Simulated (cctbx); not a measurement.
# Structure factors of LiHg: free atoms against the crystal

LiHg, cubic, space group Pm3̄m (No. 221), with a = 3.363 Å. Static structure factors of the conventional cell, from a PBE density from GPAW (a 550 eV cutoff and 7 × 7 × 7 k-points), are set against those of free spherical atoms at the same places. The cell and the atoms were relaxed with PBE first. The right panel gives the relative changes of the structure factors for X-rays and for electrons, without the weakest reflections.

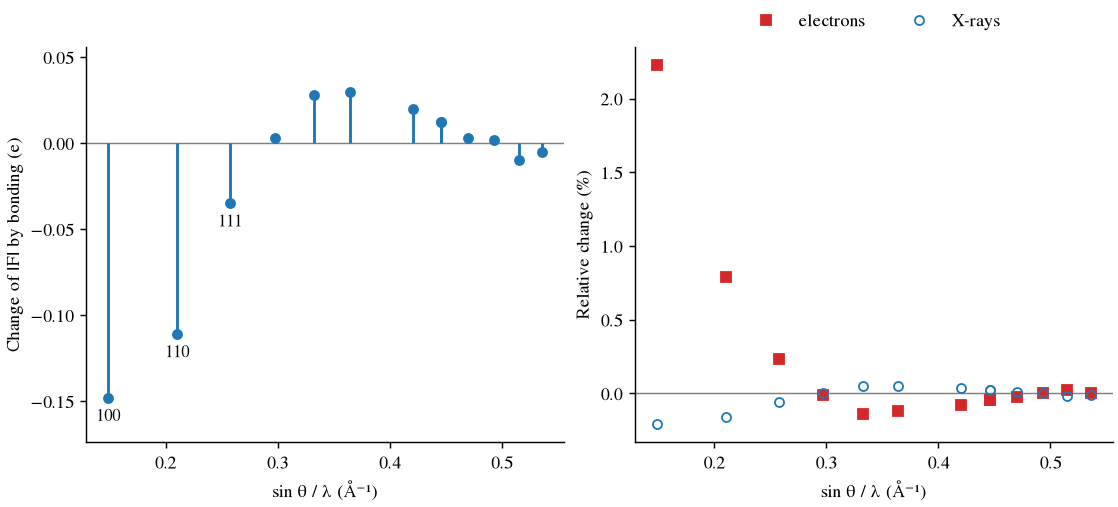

Among the reflections shown the largest change is on 100: |F| goes from 70.38 to 70.23 e, a change of −0.2 %. Past 0.33 Å⁻¹ no reflection shown changes by more than 0.03 e. The outer electrons, which bonding moves, are spread out in space, so they scatter to low angles; the compact cores rule the rest. Electrons feel the nuclei and the electrons together, and at low angles the two nearly cancel, so the same change of density weighs more: for electrons the structure factor of 100 changes by 2.2 %, for X-rays by −0.2 %.

The run says nothing on whether this crystal structure is the stable one.

Unless a measurement is named, the values are calculated.

Measured cost of this study's runs, whether or not they are used above (LiHg), all on 1 thread of Intel Xeon at 2.80GHz (Skylake/Cascade Lake), shared host:

| program | run | level | atoms | k-mesh | cutoff | wall time |
| --- | --- | --- | --- | --- | --- | --- |
| GPAW | SCF and density | PBE | 2 | 7×7×7 | 550 eV | 14 s |
| cctbx | structure factors | – | – | – | – | 0.4 s |

Each time is that of one step. Some steps read the files of earlier runs, which need not all be listed here.
